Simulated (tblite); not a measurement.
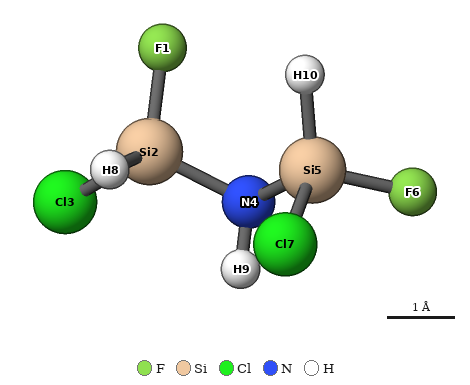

The input geometry (ball-and-stick view, seen at a tilt; atoms are numbered from 1 in the order of the input). Bond lengths as drawn: Cl–Si 2.03 to 2.04 Å, F–Si 1.59 to 1.61 Å, H–N 1.02 Å, H–Si 1.48 to 1.49 Å and N–Si 1.68 Å.

**Geometry relaxation, with input and output: Si2NH3Cl2F2**

- system: Si2NH3Cl2F2, SMILES F[Si@H](Cl)N[Si@@H](F)Cl
- method: GFN2-xTB geometry optimisation, gas phase (tblite 0.8.0)

### Input file
```
{"job": {"xc": "GFN2-xTB", "basis": "xTB", "kind": "relax"}, "charge": 0, "multiplicity": 1}
F     -1.686700     1.427000     0.473100
Si    -1.331800    -0.103200     0.242400
Cl    -2.934600    -1.107300    -0.491900
N     -0.072200    -0.203600    -0.865100
Si     1.307100     0.439800    -0.144200
F      2.302300     0.773800    -1.359300
Cl     2.214800    -0.953700     1.033400
H     -0.957900    -0.752100     1.534200
H      0.113300    -1.182300    -1.087200
H      1.054600     1.666300     0.642100
```

The first line tells a small driver script what to run in tblite; the rest is the geometry in Å.

Launched with:
```bash
OMP_NUM_THREADS=1 python <driver script> task.json out
```

### Output
```
step      E/eV     max force
  0    -727.31540    2.819
  1    -727.47307    0.944
  2    -727.52129    0.900
  3    -727.56025    0.790
  4    -727.61906    0.687
  5    -727.66790    0.671
  6    -727.71645    0.622
  7    -727.74518    0.404
  8    -727.76514    0.354
  9    -727.78498    0.458
 10    -727.80396    0.471
 11    -727.82314    0.975
 12    -727.83658    0.366
 13    -727.84430    0.218
 14    -727.84700    0.225
 15    -727.85753    0.304
 16    -727.86818    0.453
 17    -727.88061    0.415
 18    -727.88623    0.214
 19    -727.88877    0.139
 20    -727.89075    0.157
 21    -727.89304    0.138
 22    -727.89515    0.140
 23    -727.89664    0.098
 24    -727.89769    0.115
 25    -727.89869    0.111
 26    -727.90029    0.118
 27    -727.90205    0.128
 28    -727.90385    0.116
 29    -727.90495    0.107
 30    -727.90544    0.066
 31    -727.90571    0.060
 32    -727.90611    0.069
 33    -727.90678    0.096
 34    -727.90765    0.120
 35    -727.90833    0.088
 36    -727.90870    0.051
 37    -727.90898    0.054
 38    -727.90938    0.075
 39    -727.90996    0.079
 40    -727.91054    0.062
 41    -727.91091    0.055
 42    -727.91111    0.046
 43    -727.91131    0.040
 44    -727.91162    0.047
 45    -727.91202    0.050
 46    -727.91238    0.044
 47    -727.91265    0.045
 48    -727.91290    0.045
 49    -727.91335    0.058
 50    -727.91426    0.089
 51    -727.91582    0.129
 52    -727.91776    0.132
 53    -727.91976    0.128
 54    -727.92170    0.156
 55    -727.92387    0.170
 56    -727.92095    0.287
 57    -727.92777    0.141
 58    -727.92999    0.139
 59    -727.93115    0.257
 60    -727.93558    0.090
 61    -727.93756    0.089
 62    -727.93908    0.171
 63    -727.94076    0.101
 64    -727.94133    0.056
 65    -727.94230    0.125
 66    -727.94291    0.139
 67    -727.94335    0.104
 68    -727.94402    0.041
 69    -727.94429    0.038
 70    -727.94429    0.038
 71    -727.94438    0.028
 72    -727.94451    0.025
 73    -727.94455    0.027
 74    -727.94464    0.024
 75    -727.94469    0.024
 76    -727.94479    0.024
 77    -727.94486    0.020
 78    -727.94491    0.016
 79    -727.94494    0.017
 80    -727.94499    0.025
 81    -727.94505    0.034
 82    -727.94511    0.028
 83    -727.94515    0.014
 84    -727.94516    0.012
 85    -727.94518    0.013
 86    -727.94522    0.025
 87    -727.94528    0.036
 88    -727.94535    0.036
 89    -727.94541    0.022
 90    -727.94545    0.020
 91    -727.94550    0.025
 92    -727.94559    0.042
 93    -727.94575    0.059
 94    -727.94595    0.055
 95    -727.94611    0.045
 96    -727.94624    0.039
 97    -727.94637    0.034
 98    -727.94656    0.050
 99    -727.94682    0.054
100    -727.94704    0.037
101    -727.94719    0.030
102    -727.94731    0.030
103    -727.94743    0.037
104    -727.94756    0.037
105    -727.94771    0.047
106    -727.94787    0.041
107    -727.94802    0.027
108    -727.94814    0.030
109    -727.94825    0.033
110    -727.94833    0.028
111    -727.94838    0.019
112    -727.94844    0.016
113    -727.94851    0.013
114    -727.94853    0.013
115    -727.94855    0.010
116    -727.94856    0.011
117    -727.94857    0.010
118    -727.94858    0.010
119    -727.94859    0.011
120    -727.94861    0.008
121    -727.94861    0.005
122    -727.94861    0.005
123    -727.94862    0.007
124    -727.94863    0.012
125    -727.94865    0.014
126    -727.94866    0.011
127    -727.94867    0.006
128    -727.94867    0.005
129    -727.94868    0.006
130    -727.94869    0.010
131    -727.94870    0.014
132    -727.94872    0.014
133    -727.94874    0.008
134    -727.94874    0.005
135    -727.94874    0.005
136    -727.94875    0.005
137    -727.94875    0.008
138    -727.94876    0.008
139    -727.94877    0.005
140    -727.94878    0.005
141    -727.94878    0.005
142    -727.94878    0.007
143    -727.94879    0.009
144    -727.94880    0.012
145    -727.94882    0.012
146    -727.94884    0.012
147    -727.94885    0.008
148    -727.94886    0.006
149    -727.94886    0.006
150    -727.94887    0.006
151    -727.94888    0.009
152    -727.94888    0.011
153    -727.94889    0.010
154    -727.94889    0.006
155    -727.94890    0.005
156    -727.94890    0.005
157    -727.94890    0.004
158    -727.94890    0.004
```

### Trajectory as extended XYZ (Å, eV, eV/Å), 10 of the 12 frames kept, from step=0 to step=158
```
10
Properties=species:S:1:pos:R:3:forces:R:3 step=0 energy=-727.31540
F    -1.6867    1.4270    0.4731    0.0260   0.1790   0.0370
Si   -1.3318   -0.1032    0.2424   -2.1180  -1.3650   1.2630
Cl   -2.9346   -1.1073   -0.4919    0.4820   0.4260   0.1670
N    -0.0722   -0.2036   -0.8651    0.2420  -1.0690  -0.8030
Si    1.3071    0.4398   -0.1442    2.0240   1.0660   1.0580
F     2.3023    0.7738   -1.3593   -0.0600   0.0030   0.1150
Cl    2.2148   -0.9537    1.0334   -0.1710   0.4180  -0.3480
H    -0.9579   -0.7521    1.5342   -0.3850   0.5460  -0.4160
H     0.1133   -1.1823   -1.0872   -0.2580   0.3130  -0.5600
H     1.0546    1.6663    0.6421    0.2170  -0.5160  -0.5120
10
Properties=species:S:1:pos:R:3:forces:R:3 step=14 energy=-727.84700
F    -1.7322    1.3234    0.4694   -0.0170   0.0860   0.0450
Si   -1.4369   -0.2491    0.3335   -0.0270   0.0550  -0.0070
Cl   -2.9883   -1.0736   -0.5720   -0.0340  -0.1100  -0.1060
N    -0.0215   -0.3291   -0.6404    0.0610  -0.0680  -0.0140
Si    1.4367    0.4149   -0.0949    0.0760   0.0610  -0.0140
F     2.3356    0.7586   -1.3772   -0.0150  -0.1420  -0.1320
Cl    2.4388   -0.8727    1.0448    0.0830   0.0130   0.0390
H    -1.2454   -0.6649    1.7070   -0.0100  -0.0650  -0.0350
H     0.0466   -0.9988   -1.3960   -0.0920   0.1490   0.1420
H     1.1755    1.6959    0.5032   -0.0250   0.0210   0.0810
10
Properties=species:S:1:pos:R:3:forces:R:3 step=28 energy=-727.90385
F    -1.8315    1.3187    0.5321    0.0010  -0.0630   0.0000
Si   -1.4890   -0.2458    0.3581   -0.0120  -0.0030  -0.0090
Cl   -2.9198   -1.1082   -0.7240    0.0680   0.0440   0.0510
N    -0.0075   -0.3295   -0.5124   -0.0600   0.0570   0.0810
Si    1.4897    0.4090   -0.0768   -0.0730  -0.0010  -0.0510
F     2.2483    0.5587   -1.4827    0.0530   0.0160  -0.0630
Cl    2.5991   -0.7738    1.0687    0.0200  -0.0700   0.0690
H    -1.3729   -0.7210    1.7206   -0.0150  -0.0170  -0.0560
H    -0.0136   -0.8248   -1.3906    0.0140  -0.0150  -0.0040
H     1.3061    1.7215    0.4844    0.0020   0.0510  -0.0180
10
Properties=species:S:1:pos:R:3:forces:R:3 step=57 energy=-727.92777
F    -1.7799    1.1881    0.8826   -0.0270   0.0620  -0.0310
Si   -1.4722   -0.3092    0.3884   -0.0160   0.0100  -0.0130
Cl   -2.9190   -0.9789   -0.7998   -0.0250   0.0320   0.0140
N    -0.0414   -0.1966   -0.5573    0.0200  -0.1350  -0.0360
Si    1.4915    0.4666   -0.1294   -0.0690  -0.0350   0.0990
F     2.3384    0.2383   -1.4714    0.1010   0.0200  -0.0920
Cl    2.3691   -0.5594    1.3321   -0.0110   0.0010   0.0110
H    -1.3583   -1.0301    1.6335    0.0420  -0.0820   0.0200
H    -0.0429   -0.6929   -1.4375   -0.0340   0.0440   0.0430
H     1.4237    1.8787    0.1362    0.0190   0.0820  -0.0150
10
Properties=species:S:1:pos:R:3:forces:R:3 step=71 energy=-727.94438
F    -1.6923    1.0982    1.0313    0.0070  -0.0170  -0.0040
Si   -1.4482   -0.3639    0.4057   -0.0110  -0.0070  -0.0180
Cl   -2.9732   -0.8304   -0.7832   -0.0030   0.0090   0.0170
N    -0.0326   -0.2421   -0.5659   -0.0050   0.0260   0.0080
Si    1.4783    0.4816   -0.1523    0.0040  -0.0080   0.0130
F     2.4186    0.0938   -1.3978   -0.0080   0.0020   0.0040
Cl    2.2077   -0.3547    1.4953   -0.0030   0.0170  -0.0140
H    -1.3018   -1.2266    1.5561    0.0000   0.0020  -0.0150
H    -0.1012   -0.5764   -1.5148    0.0160  -0.0050   0.0150
H     1.4535    1.9252   -0.0968    0.0030  -0.0180  -0.0060
10
Properties=species:S:1:pos:R:3:forces:R:3 step=86 energy=-727.94522
F    -1.6904    1.0917    1.0385    0.0050   0.0020   0.0060
Si   -1.4517   -0.3645    0.3997   -0.0200  -0.0010  -0.0050
Cl   -2.9894   -0.8195   -0.7761    0.0090   0.0090  -0.0040
N    -0.0356   -0.2285   -0.5676    0.0000  -0.0040  -0.0030
Si    1.4780    0.4861   -0.1507    0.0210  -0.0030   0.0140
F     2.4144    0.0867   -1.3954    0.0030   0.0010  -0.0040
Cl    2.2133   -0.3427    1.4979   -0.0070   0.0090  -0.0060
H    -1.3035   -1.2398    1.5392    0.0000  -0.0120   0.0120
H    -0.0855   -0.5935   -1.5057   -0.0060  -0.0070  -0.0070
H     1.4593    1.9288   -0.1025   -0.0040   0.0050  -0.0050
10
Properties=species:S:1:pos:R:3:forces:R:3 step=100 energy=-727.94704
F    -1.6259    1.0423    1.1334    0.0110   0.0010  -0.0130
Si   -1.4536   -0.3790    0.4038    0.0140  -0.0010  -0.0120
Cl   -2.9971   -0.6913   -0.8090   -0.0310   0.0000  -0.0010
N    -0.0344   -0.2412   -0.5595    0.0350   0.0010   0.0130
Si    1.4701    0.5059   -0.1637    0.0280   0.0110   0.0190
F     2.4193    0.0699   -1.3873   -0.0090  -0.0110   0.0120
Cl    2.2014   -0.2458    1.5240   -0.0010   0.0140  -0.0160
H    -1.3512   -1.3297    1.4874   -0.0080  -0.0130   0.0090
H    -0.0581   -0.6758   -1.4684   -0.0250   0.0060  -0.0160
H     1.4383    1.9496   -0.1831   -0.0170  -0.0080   0.0040
10
Properties=species:S:1:pos:R:3:forces:R:3 step=129 energy=-727.94868
F    -1.5543    0.9951    1.1931    0.0050   0.0000   0.0010
Si   -1.4491   -0.3988    0.4009    0.0030   0.0010   0.0010
Cl   -3.0188   -0.5729   -0.8086   -0.0030  -0.0050  -0.0020
N    -0.0210   -0.2748   -0.5514   -0.0020   0.0010  -0.0030
Si    1.4652    0.5169   -0.1696   -0.0030  -0.0010  -0.0020
F     2.4344    0.0442   -1.3632   -0.0010   0.0000   0.0020
Cl    2.1947   -0.1449    1.5532   -0.0020   0.0020   0.0010
H    -1.3928   -1.4072    1.4357   -0.0010   0.0000  -0.0020
H    -0.0454   -0.7099   -1.4603   -0.0010   0.0040   0.0030
H     1.3959    1.9571   -0.2522    0.0040   0.0000   0.0000
10
Properties=species:S:1:pos:R:3:forces:R:3 step=143 energy=-727.94879
F    -1.5461    0.9909    1.1987   -0.0040   0.0010  -0.0010
Si   -1.4465   -0.4004    0.4011    0.0020  -0.0010   0.0010
Cl   -3.0216   -0.5774   -0.8008   -0.0020   0.0010  -0.0020
N    -0.0233   -0.2704   -0.5577   -0.0020  -0.0010  -0.0030
Si    1.4639    0.5174   -0.1712    0.0010  -0.0060   0.0010
F     2.4398    0.0353   -1.3556   -0.0010  -0.0020   0.0020
Cl    2.1754   -0.1383    1.5614    0.0010   0.0020  -0.0030
H    -1.3855   -1.4116    1.4327    0.0020  -0.0030   0.0000
H    -0.0513   -0.6982   -1.4700    0.0020   0.0060   0.0070
H     1.4040    1.9575   -0.2611    0.0010   0.0020  -0.0020
10
Properties=species:S:1:pos:R:3:forces:R:3 step=158 energy=-727.94890
F    -1.5532    0.9803    1.2117    0.0010   0.0000   0.0000
Si   -1.4458   -0.4041    0.4033   -0.0040  -0.0010  -0.0010
Cl   -3.0228   -0.5781   -0.7972    0.0010   0.0000   0.0000
N    -0.0257   -0.2612   -0.5582   -0.0010   0.0000   0.0010
Si    1.4661    0.5181   -0.1728    0.0010   0.0010   0.0010
F     2.4437    0.0136   -1.3466    0.0010  -0.0010   0.0010
Cl    2.1623   -0.1226    1.5711    0.0000   0.0000  -0.0020
H    -1.3770   -1.4246    1.4252    0.0010   0.0000   0.0010
H    -0.0593   -0.6744   -1.4768    0.0000  -0.0010  -0.0020
H     1.4207    1.9577   -0.2822    0.0000   0.0000   0.0010
```

### Results in brief

| quantity | value |
| --- | --- |
| outcome | converged |
| total energy | −727.9489 eV |
| hardware | 1 CPU thread, shared host |
| wall time | 1.7 s |
| peak memory | 0.2 GiB |

Hardware: one thread of Intel Xeon Platinum 8488C. The machine was shared with other jobs.
